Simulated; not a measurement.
# States layer by layer in CO/Li(100)

The density of states of CO/Li(100), projected onto the atoms of each layer (r²SCAN, 5 × 5 k-points in the plane). Symbols along the top name the layers, the dashed line is the Fermi level. The brightest or darkest 1 % of values share one colour.

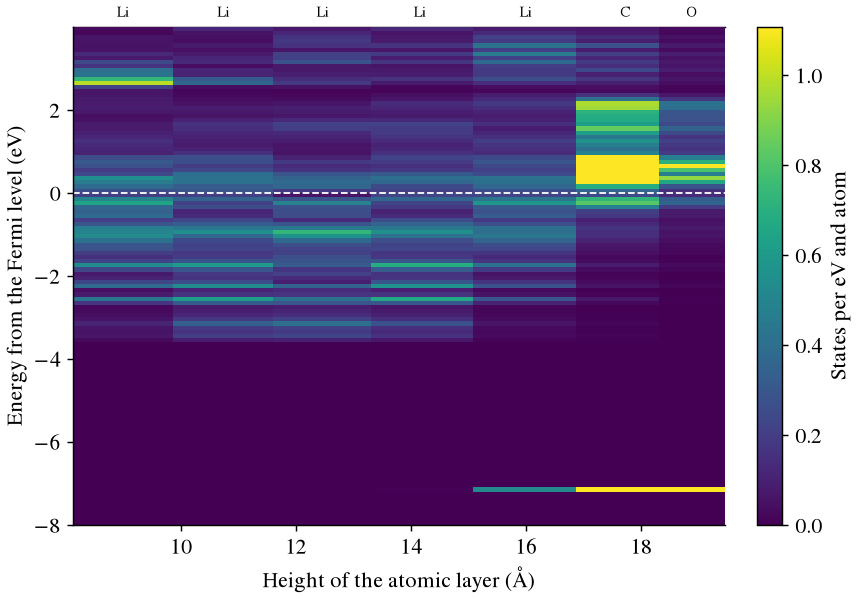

Within 1 eV of the Fermi level the C layer at 17.7 Å (one atom a cell, where full layers have four) has the most states, 0.84 per eV and atom, and the Li layers at 12.5 and 14.2 Å the fewest, 0.26. There is one CO to 48.7 Å² of surface. CO sits on the upper face alone, at bridge sites; whether it would rather sit elsewhere isn't told here. The lower face is bare.

Unless a measurement is named, the values are calculated.

Run time: 11 min on 4 threads of Arm Neoverse V1, shared host (relaxation of atoms and DOS, r2SCAN, Li20CO, 22 atoms, k-mesh 5×5×1, cutoff 500 eV).
